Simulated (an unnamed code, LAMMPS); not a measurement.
# How settings change the result for glassy 71SiO2-29BaO (mol %) (65 atoms), part 3 of 4

Aim: see how far forces, energy, pressure and gap of glassy 71SiO2-29BaO (mol %) (65 atoms) move when the settings change, and what each change costs. A setting counts as converged where the r.m.s. difference of forces stays under 1 % of the r.m.s. force.

unnamed code; Kohn-Sham DFT, PBE, PAW (set soft_2), plane waves.

The cell: 17 Si, 7 Ba and 41 O. The quench rate of 100 K/ps far exceeds what a furnace or splat quench reaches. The starting topology of bonds comes from the classical model. The Brillouin zone is sampled at Γ only, in a cell whose shortest periodic width is 10 Å. No spin–orbit coupling is included.

So far. Step 5 (Charge -1 (smearing 0.025 eV, spin polarised)): Forces differ from the reference by 54 meV/Å r.m.s., 4.0 % of their size. It took 1.6 times the reference's time (shared host, so rough). The charged cell sits on a uniform background, and 2 levels, counted over both spins, are partly filled, with a moment of 0.00 μB; smearing, self-interaction or a start without moments can each leave the charge so.

## (7) Cutoff 600 eV

A higher cutoff tests whether the basis of the reference is converged. It goes from 420 to 600 eV.

input.yaml

```yaml
crystal:
  lattice:
    - [10.03371, 0.0, 0.0]
    - [0.0, 10.03371, 0.0]
    - [0.0, 0.0, 10.03371]
  atoms:
    [... the 65 atom lines of step 3 ...]
kpoints:
  mp_grid: { grid: [1, 1, 1] }
hamiltonian:
  xc: pbe
scf:
  occupations: { method: fermi_dirac, width: 0.05 }
output:
  forces: true
  stress: true
  populations: true
  dos:
    method: { smearing: { sigma: 0.15 } }
    de: 0.1
    projected: { site_lists: { Ba: [Ba], O: [O], Si: [Si] } }
  eigenvalues: true
basis:
  ecutwfc: "600 eV"
```

Launch:

```bash
$ dft run input.yaml --threads 4 --pin off --max-ram 8192MiB --backend cpu --events-out ev --progress --plain --runs-dir out
```

Numbers of over 12 decimals in the logs are rounded to 6 here.

Output:

```text
[...]
Crystal: 65 atoms, lattice volume = 1010.147 Å³
Basis set: ecut = 600 eV, 33641 PW (Γ), exchange–correlation on 162×162×162 points (8 copies of the dense FFT grid, shifted against one another)
Bands: 257, of which v1, the nominal top of the filled ones, is band 192 counted from 1 (191 counted from 0)
Symmetry: 1 space group operations
[...]
k-points: 1
[...]
SCF iter   1: F=—  HF=-75795.256717 eV  |F-HF|=—  |Δ(HF+E_count)|=         —  Δρ=2.09e-3  dr2=3.83e-2  ethr=1.77e-3  ⟨swp⟩=7.0  Hψ=1322  notcnv=0  defer=41
[...]
SCF iter   8: F=—  HF=-75795.262999 eV  |F-HF|=—  |Δ(HF+E_count)|=   6.44e-7  Δρ=6.33e-6  dr2=3.44e-7  ethr=2.17e-10  ⟨swp⟩=2.0  Hψ=355  notcnv=0  defer=60
SCF iter   9: F=-75795.263000 eV  HF=-75795.263000 eV  |F-HF|=1.82e-8  |Δ(HF+E_count)|=   2.92e-8  Δρ=1.29e-6  dr2=1.71e-8  ethr=2.60e-11  ⟨swp⟩=18.0  Hψ=2044  notcnv=0
SCF 1 converged in 9 iterations: F = -75795.263000 eV  dr2 = 1.71e-8
[...]
SCF converged after 9 iterations
Free energy (F): -75795.263000 eV
[...]
Internal energy: -75795.263000 eV  (E = F + TS)
E sigma→0 (E₀):  -75795.263000 eV
Fermi energy:    6.652457 eV
[...]
Σ components = -75795.263000   (vs F -75795.263000, Δ=0.00e0)
--- Forces (eV/Å), atoms counted from 1 ---
  atom   1  Si     0.63707685     3.06498618     1.76253902
  atom   2  Si     0.90593737     0.28207157     5.04112560
  atom   3  Si     0.32871056    -0.06911759    -2.12479719
  atom   4  Si    -0.77460762     0.61745877     0.20303188
[...]
atom  65  O      1.07599130     1.00035333     0.90068392
  max |Σ_I F_I| component: 2.12e-5 eV/Å
--- Stress (GPa, compression-positive) ---
        5.710461       1.056158       1.024885
        1.056156       5.796202       0.196998
        1.024886       0.196998       3.491621
  P = ⅓ Tr σ = 4.9994 GPa (49.994 kbar)
--- Band table (eV) ---
[...]
--- Löwdin populations: 65 sites ---
  site symbol       q [e]
     0     Si      2.2323
     1     Si      2.3032
     2     Si      2.2449
[...]
64      O      7.0205
  spilling = 0.014259 (of n_electrons = 384.000000)
```

It took 9.1 s on 4 threads of Intel Xeon 6975P-C (Granite Rapids), shared host; peak memory 1.7 GiB.

Forces differ from the reference by 0.46 meV/Å r.m.s., 0.034 % of their size, well within a tolerance of 1 %; the energy by -3.4 meV/atom.

## (8) Functional BLYP

BLYP pairs Becke exchange with LYP correlation, a common choice for molecules and liquids; it tends to underbind solids.

This step: Kohn-Sham DFT, BLYP, PAW (set soft_2), plane waves (unnamed code).

input.yaml: that of step 7 with these lines changed.

```diff
@@ -10,3 +10,3 @@
 hamiltonian:
-  xc: pbe
+  xc: blyp
 scf:
@@ -22,3 +22 @@
   eigenvalues: true
-basis:
-  ecutwfc: "600 eV"
```

Output:

```text
[...]
Crystal: 65 atoms, lattice volume = 1010.147 Å³
Basis set: ecut = 420 eV, 19837 PW (Γ), exchange–correlation on 144×144×144 points (8 copies of the dense FFT grid, shifted against one another)
Bands: 257, of which v1, the nominal top of the filled ones, is band 192 counted from 1 (191 counted from 0)
Symmetry: 1 space group operations
[...]
k-points: 1
[...]
SCF iter   1: F=—  HF=-76073.454073 eV  |F-HF|=—  |Δ(HF+E_count)|=         —  Δρ=1.46e-2  dr2=1.41e0  ethr=1.77e-3  ⟨swp⟩=7.0  Hψ=1297  notcnv=0  defer=42
[...]
SCF iter   9: F=—  HF=-76073.054072 eV  |F-HF|=—  |Δ(HF+E_count)|=   1.20e-7  Δρ=4.11e-6  dr2=1.47e-7  ethr=1.83e-10  ⟨swp⟩=2.0  Hψ=369  notcnv=0  defer=60
SCF iter  10: F=-76073.054072 eV  HF=-76073.054072 eV  |F-HF|=5.54e-9  |Δ(HF+E_count)|=   9.52e-9  Δρ=8.92e-7  dr2=9.29e-9  ethr=2.60e-11  ⟨swp⟩=19.0  Hψ=1840  notcnv=0
SCF 1 converged in 10 iterations: F = -76073.054072 eV  dr2 = 9.29e-9
[...]
SCF converged after 10 iterations
Free energy (F): -76073.054072 eV
[...]
Internal energy: -76073.054072 eV  (E = F + TS)
E sigma→0 (E₀):  -76073.054072 eV
Fermi energy:    6.952344 eV
[...]
Σ components = -76073.054072   (vs F -76073.054072, Δ=0.00e0)
--- Forces (eV/Å), atoms counted from 1 ---
  atom   1  Si     0.68064586     3.00911793     1.80440670
  atom   2  Si     0.93531570     0.34979437     5.06665196
  atom   3  Si     0.30254164    -0.07930455    -2.10156327
  atom   4  Si    -0.78696408     0.57125549     0.25060215
[...]
atom  65  O      1.02898508     0.98094854     0.86710646
  max |Σ_I F_I| component: 4.25e-5 eV/Å
--- Stress (GPa, compression-positive) ---
        7.315615       1.028857       1.066002
        1.028863       7.452379       0.296861
        1.065997       0.296861       5.105473
  P = ⅓ Tr σ = 6.6245 GPa (66.245 kbar)
--- Band table (eV) ---
[...]
--- Löwdin populations: 65 sites ---
  site symbol       q [e]
     0     Si      2.2099
     1     Si      2.2785
     2     Si      2.2217
[...]
64      O      7.0325
  spilling = 0.013938 (of n_electrons = 384.000000)
```

It took 6 s on 4 threads; peak memory 1.2 GiB; 21 s of CPU time.

Forces differ from the reference by 41 meV/Å r.m.s., 3.1 % of their size; the pressure by +1.6 GPa and the gap by +0.039 eV.

## (9) Support functions medium

The cell is solved in localised support functions. Besides, the program derives a nominal cutoff of 464 eV for this run, against the reference's 420.

This step: Kohn-Sham DFT, PBE, PAW (set soft_2), localised support functions (medium) (unnamed code).

input.yaml: that of step 8 with these lines changed.

```diff
@@ -10,5 +10,7 @@
 hamiltonian:
-  xc: blyp
+  xc: pbe
 scf:
   occupations: { method: fermi_dirac, width: 0.05 }
+  eigensolver: { kind: { support_functions: { accuracy: medium } } }
+  max_iter: 150
 output:
```

Output:

```text
Warning: scf.eigensolver.kind.support_functions: disabling space-group detection — the functions' gradient is summed over unrotated k-points, so no spatial operation reduces the k-mesh or symmetrises the density; time reversal is kept, so that k and −k are solved as one point where they differ and the mesh holds both, and exact exchange and, on two spinor components, a DFT+U term hold to it where the run has them: [...]
Warning: basis.ecutwfc = 464 eV, auto-derived: no grid that the accuracy of the support functions lays serves the files at the lower one that their records recommend; a deck with other species or settings can derive another value
settings of this run that can trade accuracy for cost: scf.eigensolver.kind.support_functions [...]
[...]
Crystal: 65 atoms, lattice volume = 1010.147 Å³
Basis set: ecut = 464 eV, 22983 PW (Γ), exchange–correlation on 150×150×150 points (8 copies of the dense FFT grid, shifted against one another)
Bands: 231, of which v1, the nominal top of the filled ones, is band 192 counted from 1 (191 counted from 0)
Symmetry: 1 space group operations
k-points: 1
[...]
SCF iter   1: F=—  HF=-75790.765363 eV  |F-HF|=—  |Δ(HF+E_count)|=         —  Δρ=9.11e-2  dr2=1.18e2  ethr=1.00e-1
[...]
SCF iter  16: F=—  HF=-75795.303028 eV  |F-HF|=—  |Δ(HF+E_count)|=   2.31e-3  Δρ=1.50e-5  dr2=1.89e-6  ethr=5.96e-10  κ⁻¹=2.6e-5(r=7)
SCF iter  17: F=-75795.304871 eV  HF=-75795.304871 eV  |F-HF|=9.54e-8  |Δ(HF+E_count)|=   1.84e-3  Δρ=4.47e-6  dr2=2.74e-7  ethr=4.91e-10
SCF 1 converged in 17 iterations: F = -75795.334792 eV  dr2 = 2.74e-7
[...]
output.dos: on the support functions the solved levels are converged up to 4.217 eV from the Fermi level, so that the curves end at 3.352 eV, below the run's highest bands: a larger scf.n_extra_bands or scf.max_iter (beside forces or a stress its default or more) can extend them
SCF converged after 17 iterations
Stability not checked: this state was not tested for a lower state beside it, because the mixer in use, unlike msr1, does not test its closes by its own steps (another_mixer; see scf.mixing.algorithm and scf.lower_state_search)
Free energy (F): -75795.334792 eV
[...]
Internal energy: -75795.334792 eV  (E = F + TS)
E sigma→0 (E₀):  -75795.334792 eV
Fermi energy:    6.652937 eV
[...]
Σ components = -75795.334792   (vs F -75795.334792, Δ=0.00e0)
--- Forces (eV/Å), atoms counted from 1 ---
  atom   1  Si     0.63753568     3.06590791     1.76302169
  atom   2  Si     0.90647578     0.28239984     5.04138316
  atom   3  Si     0.32854611    -0.06963019    -2.12564439
  atom   4  Si    -0.77465067     0.61694226     0.20195897
[...]
atom  65  O      1.07500003     1.00051306     0.90043935
  max |Σ_I F_I| component: 5.87e-3 eV/Å
--- Stress (GPa, compression-positive) ---
        5.713208       1.055800       1.025118
        1.055799       5.798189       0.197273
        1.025120       0.197270       3.493762
  P = ⅓ Tr σ = 5.0017 GPa (50.017 kbar)
--- Band table (eV) ---
[...]
--- Löwdin populations: 65 sites ---
  site symbol       q [e]
     0     Si      2.2321
     1     Si      2.3029
     2     Si      2.2448
[...]
64      O      7.0207
  spilling = 0.014245 (of n_electrons = 384.000000)
[...]
```

It took 1.7 min on 4 threads; peak memory 2.6 GiB; 6.7 min of CPU time.

The program notes that the band table was not solved further than the SCF left it and it switched symmetry off.

Keys that differ from the reference: support_functions.accuracy = "medium" and scf.max_iter = 150.

Forces differ from the reference by 0.79 meV/Å r.m.s., 0.059 % of their size, well within a tolerance of 1 %; the energy by -4.5 meV/atom. It took 1.7 min and 17 cycles; the reference's time can't be set against it, since the two runs asked for unlike analyses.

## (10) Functional PBE0

PBE0 mixes in a quarter of exact exchange at all ranges.

This step: Kohn-Sham DFT, PBE0, PAW (set soft_2), plane waves (unnamed code).

input.yaml, the sections that differ from step 9:

```yaml
hamiltonian:
  xc: pbe0
scf:
  occupations: { method: fermi_dirac, width: 0.05 }
output:
  forces: true
  stress: true
  populations: true
  dos:
    method: { smearing: { sigma: 0.1 } }
    de: 0.1
    projected: { site_lists: { Ba: [Ba], O: [O], Si: [Si] } }
  eigenvalues: true
# crystal, kpoints: as in step 9
```

Output:

```text
Warning: output.stress: scf.convergence.dr2_threshold = 1e-7 eV (the SCF's general default) is looser than the 1.6e-9 eV advised for a printed stress (1e-10 eV for each atom of the cell: 65, of which 16 are counted). What an SCF threshold leaves in a stress goes as its square root, and in the free energy as the threshold itself, and one threshold admits the most on a small cell: [...]
Warning: output.stress: scf.exx.energy_threshold = 1e-6 eV is looser than the 1.6e-7 eV advised for a stress under a hybrid functional (1e-8 eV for each atom of the cell: 65, of which 16 are counted). Every SCF of the exchange loop can meet its threshold on dr2 while the loop round them stops early: [...]
[...]
Crystal: 65 atoms, lattice volume = 1010.147 Å³
Basis set: ecut = 420 eV, 19837 PW (Γ), exchange–correlation on 144×144×144 points (8 copies of the dense FFT grid, shifted against one another)
Bands: 257, of which v1, the nominal top of the filled ones, is band 192 counted from 1 (191 counted from 0)
Symmetry: 1 space group operations
[...]
k-points: 1
[...]
SCF iter   1: F=—  HF=-75795.011955 eV  |F-HF|=—  |Δ(HF+E_count)|=         —  Δρ=1.99e-3  dr2=4.02e-2  ethr=1.77e-3  ⟨swp⟩=18.0  Hψ=1960  notcnv=0  reapply=1
[...]
SCF iter   4: F=-75795.035813 eV  HF=-75795.035557 eV  |F-HF|=2.55e-4  |Δ(HF+E_count)|=   1.90e-3  Δρ=2.35e-4  dr2=3.43e-4  ethr=4.38e-7  ⟨swp⟩=20.0  Hψ=595  notcnv=1
SCF 1 stopped early in 4 iterations: F = -75795.035813 eV  dr2 = 3.43e-4
[...]
Frozen-core exchange: fock
SCF iter   1: F=—  HF=-75833.031212 eV  |F-HF|=—  |Δ(HF+E_count)|=         —  Δρ=6.29e-3  dr2=4.37e-1  ethr=8.92e-7  ⟨swp⟩=20.0  Hψ=1776  notcnv=8
[...]
SCF iter   6: F=—  HF=-75833.037112 eV  |F-HF|=—  |Δ(HF+E_count)|=   5.77e-4  Δρ=1.03e-4  dr2=1.03e-4  ethr=2.22e-8  ⟨swp⟩=6.0  Hψ=1238  notcnv=0  defer=5
SCF iter   7: F=-75833.037080 eV  HF=-75833.037084 eV  |F-HF|=3.56e-6  |Δ(HF+E_count)|=   2.86e-5  Δρ=3.25e-5  dr2=1.32e-5  ethr=2.22e-8  ⟨swp⟩=6.0  Hψ=579  notcnv=0  defer=1
SCF 2 stopped early in 7 iterations: F = -75833.037080 eV  dr2 = 1.32e-5
  Residual-converged pass: ⟨swp⟩=4.0  Hψ=816  notcnv=0  max |occ|·‖R‖ = 5.6e-6 eV (tolerance 6.7e-6 eV)  dr2=1.37e-5  dr2_onsite=5.26e-7  max |Δocc| = 0.0e0
hybrid outer 1: dexx = +1.854e-1 eV, tail = 2.28e-4 eV
Frozen-core exchange: fock
SCF iter   1: F=—  HF=-75833.035009 eV  |F-HF|=—  |Δ(HF+E_count)|=         —  Δρ=2.68e-5  dr2=4.24e-6  ethr=2.97e-7  ⟨swp⟩=20.0  Hψ=880  notcnv=4
[...]
SCF iter   5: F=-75833.035020 eV  HF=-75833.035020 eV  |F-HF|=7.09e-9  |Δ(HF+E_count)|=   4.63e-9  Δρ=1.15e-6  dr2=1.01e-8  ethr=1.68e-11  ⟨swp⟩=7.0  Hψ=664  notcnv=0  defer=11
SCF 3 converged in 5 iterations: F = -75833.035020 eV  dr2 = 1.01e-8
[...]
hybrid outer 2: dexx = +3.780e-6 eV, tail = 4.74e-8 eV, Δε = 1.37e-3 eV (about 2.48e-5 eV left of the loop's levels), ΔF = 4.17e-3 eV/Å (tail 2.81e-4)
hybrid SCF converged: 2 outer / 12 inner (+4 warm-up), last move |dexx| = 3.78e-6 eV, tail = 4.74e-8 eV
[...]
Free energy (F): -75833.035020 eV
Frozen-core exchange: fock
[...]
Internal energy: -75833.035020 eV  (E = F + TS)
E sigma→0 (E₀):  -75833.035020 eV
Fermi energy:    6.247080 eV
[...]
Σ components = -75833.035020   (vs F -75833.035020, Δ=1.46e-11)
--- Forces (eV/Å), atoms counted from 1 ---
  atom   1  Si     0.72683567     3.13458869     1.87233185
  atom   2  Si     1.12283940     0.42722855     5.08434909
  atom   3  Si     0.17282320    -0.15895902    -2.19784296
  atom   4  Si    -0.85473194     0.62715467     0.19240487
[...]
atom  65  O      0.54327159     1.00543940     0.55291138
  max |Σ_I F_I| component: 5.79e-5 eV/Å
--- Stress (GPa, compression-positive) ---
        1.861955       1.071953       1.050595
        1.071951       1.915532       0.254829
        1.050597       0.254828      -0.551538
  P = ⅓ Tr σ = 1.0753 GPa (10.753 kbar)
--- Band table (eV) ---
[...]
--- Löwdin populations: 65 sites ---
  site symbol       q [e]
     0     Si      2.1684
     1     Si      2.2416
     2     Si      2.1836
[...]
64      O      7.0566
  spilling = 0.013825 (of n_electrons = 384.000000)
```

It took 82 s on 4 threads; peak memory 2.5 GiB; 5 min of CPU time.

The program notes that the exchange threshold is loose for the stress and the SCF threshold is loose for the stress.

Forces differ from the reference by 211 meV/Å r.m.s., 16 % of their size; the pressure by -3.9 GPa and the gap by +2.3 eV. It took 82 s and 16 cycles; the reference's time can't be set against it, since the two runs asked for unlike analyses.

## (11) Norm-conserving potentials (1240 eV)

The potentials are swapped, which tests an error that a higher cutoff doesn't remove. Both sets freeze the same number of core electrons. Besides, the cutoff goes from 420 to 1240 eV.

This step: Kohn-Sham DFT, PBE, norm-conserving pseudopotentials, plane waves (unnamed code).

input.yaml: that of step 10 with these lines changed.

```diff
@@ -10,3 +10,4 @@
 hamiltonian:
-  xc: pbe0
+  xc: pbe
+  pseudopotentials: { kind: nc }
 scf:
@@ -18,3 +19,3 @@
   dos:
-    method: { smearing: { sigma: 0.1 } }
+    method: { smearing: { sigma: 0.08 } }
     de: 0.1
```

Output:

```text
[...]
Crystal: 65 atoms, lattice volume = 1010.147 Å³
Basis set: ecut = 1240 eV, 100137 PW (Γ), exchange–correlation on 240×240×240 points (8 copies of the dense FFT grid, shifted against one another)
Bands: 257, of which v1, the nominal top of the filled ones, is band 192 counted from 1 (191 counted from 0)
Symmetry: 1 space group operations
[...]
k-points: 1
[...]
SCF iter   1: F=—  HF=-26436.256692 eV  |F-HF|=—  |Δ(HF+E_count)|=         —  Δρ=8.67e-2  dr2=1.16e2  ethr=3.10e-3  ⟨swp⟩=16.0  Hψ=2242  notcnv=0  defer=53
[...]
SCF iter  12: F=—  HF=-26395.781685 eV  |F-HF|=—  |Δ(HF+E_count)|=   2.10e-6  Δρ=9.67e-6  dr2=7.79e-7  ethr=6.31e-10  ⟨swp⟩=2.0  Hψ=382  notcnv=0  defer=56
SCF iter  13: F=-26395.781685 eV  HF=-26395.781685 eV  |F-HF|=3.94e-8  |Δ(HF+E_count)|=   6.10e-9  Δρ=2.51e-6  dr2=6.51e-8  ethr=2.60e-11  ⟨swp⟩=41.0  Hψ=3412  notcnv=0
SCF 1 converged in 13 iterations: F = -26395.781685 eV  dr2 = 6.51e-8
SCF converged after 13 iterations
Free energy (F): -26395.781685 eV
[...]
Internal energy: -26395.781685 eV  (E = F + TS)
E sigma→0 (E₀):  -26395.781685 eV
Fermi energy:    6.666492 eV
[...]
Σ components = -26395.781685   (vs F -26395.781685, Δ=0.00e0)
--- Forces (eV/Å), atoms counted from 1 ---
  atom   1  Si     0.62656943     3.07428727     1.76654908
  atom   2  Si     0.87685534     0.28030887     5.05488489
  atom   3  Si     0.33319928    -0.04038005    -2.11405441
  atom   4  Si    -0.77220502     0.61165655     0.20943634
[...]
atom  65  O      1.09333969     1.01183699     0.91031407
  max |Σ_I F_I| component: 7.24e-5 eV/Å
--- Stress (GPa, compression-positive) ---
        5.758119       1.080885       1.036356
        1.080885       5.840050       0.203772
        1.036356       0.203772       3.523195
  P = ⅓ Tr σ = 5.0405 GPa (50.405 kbar)
--- Band table (eV) ---
[...]
--- Löwdin populations: 65 sites ---
  site symbol       q [e]
     0     Si      2.1859
     1     Si      2.2582
     2     Si      2.1981
[...]
64      O      7.0383
  spilling = 0.013573 (of n_electrons = 384.000000)
```

The job ended after 31 s (4 threads; peak memory 3.8 GiB).

Forces differ from the reference by 16 meV/Å r.m.s., 1.2 % of their size; the pressure by +0.041 GPa. It took 31 s and 13 cycles; the reference's time can't be set against it, since the two runs asked for unlike analyses.

## (12) The ladder side by side

Differences are against the plane-wave reference (Kohn-Sham DFT, PBE, PAW (set soft_2), plane waves), whose r.m.s. force component is 1.34 eV/Å. Energies are set beside the reference only for runs with its functional, potentials and electron count. The program adds a Pulay correction for the finite basis to its stress, so pressure follows the cutoff otherwise than in a code without one. Times are for 4 threads of Intel Xeon 6975P-C (Granite Rapids), shared host. The reference's time includes grids, which some other runs skip.

```csv
run,"Δ force, r.m.s. (meV/Å)",share of r.m.s. force (%),Δ energy (meV/atom),Δ pressure (GPa),Δ gap (eV),cycles,time,host memory (GiB)
reference,-,-,-,-,-,9,6.7 s,1.2
cutoff 300 eV,21.7,1.62,300,0.0227,-0.0303,10,3.8 s,0.87
"charge -1 (smearing 0.025 eV, spin polarised)",53.6,4.00,-,-,-,17,11 s,1.7
spin polarised §,0.025,0.0018,0,0,0,15,8.4 s,1.7
cutoff 600 eV,0.455,0.034,-3.38,0,5.0e-4,9,9.1 s,1.7
functional BLYP,40.9,3.06,-,1.63,0.0391,10,6 s,1.2
support functions medium,0.792,0.0591,-4.49,0.0023,-7.0e-4,17,1.7 min,2.6
functional PBE0,211,15.8,-,-3.92,2.31,16,82 s,2.5
norm-conserving potentials (1240 eV),15.7,1.17,-,0.041,0.0036,13,31 s,3.8
```

§ No starting moments were typed, so this run doesn't test for magnetism.

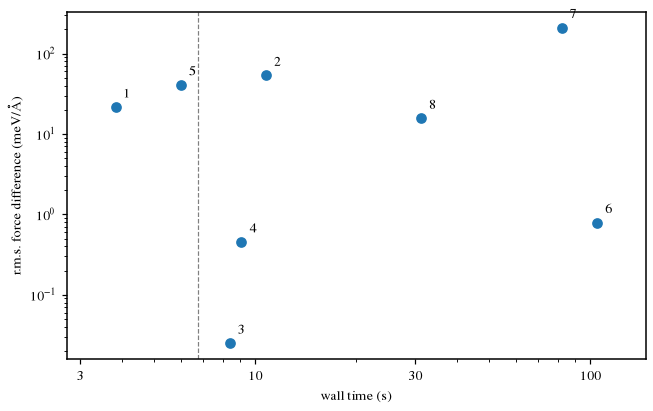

Force difference from the reference against wall time; the dashed line marks the reference's time. Points: 1 cutoff 300 eV; 2 charge -1 (smearing 0.025 eV, spin polarised); 3 spin polarised; 4 cutoff 600 eV; 5 functional BLYP; 6 support functions medium; 7 functional PBE0; 8 norm-conserving potentials (1240 eV).

(Part 3 of 4 ends here.)

[Logs are printed without paths, hosts, clocks, repeated set-up lines and the standing remarks that a program may print on its own settings, such as how far it seeks lower states.]

[Hosts, paths, dates, database ids (printed as entryN), source tags and the programs' standing remarks are cut or masked in the printed files.]
